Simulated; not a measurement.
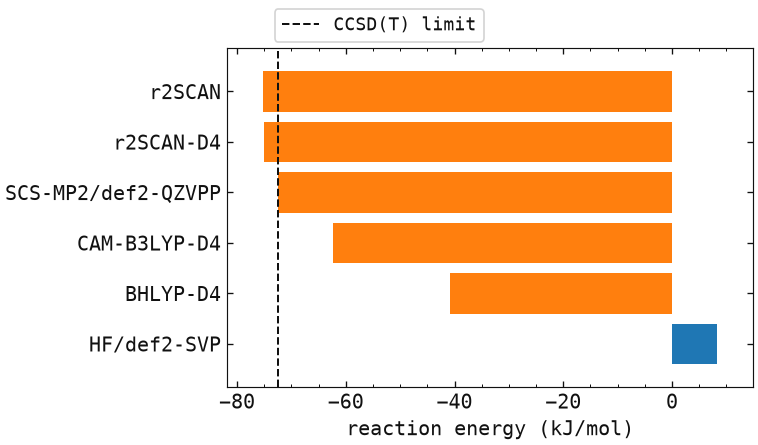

Electronic reaction energy of BH₂SCl (SBCl) + HO ([OH]) [doublet] → BHSCl (S[B]Cl) [doublet] + H₂O (O) (SMILES in brackets) at several levels (functionals in def2-TZVPP unless a basis is named), isolated molecules at PBE0-D4 triple-zeta geometries, minima by their frequencies, no zero-point or thermal terms. The line is frozen-core CCSD(T) at the basis limit (MP2 extrapolated from triple and quadruple zeta, plus CCSD(T) less MP2 in a smaller set). No dispersion term is added to r2SCAN. The distance of SCS-MP2/def2-QZVPP and HF/def2-SVP to the limit includes basis error. The limit lies 9.4 kJ/mol from CCSD(T)/def2-TZVPP, so the line itself is uncertain by a part of that.

> What do zero-point energy and temperature add?

Zero-point change 6.9 kJ/mol; at 298.15 K and 1 bar the CCSD(T) limit plus thermal terms gives an enthalpy of reaction of −64.6 and a free energy of −66.9 kJ/mol (harmonic PBE0-D4 modes, ideal gas).

> Which level comes closest to the line (CCSD(T) limit), and which misses most?

Closest SCS-MP2/def2-QZVPP (−72.5 kJ/mol), against −72.6 kJ/mol; farthest HF/def2-SVP (8.3 kJ/mol).
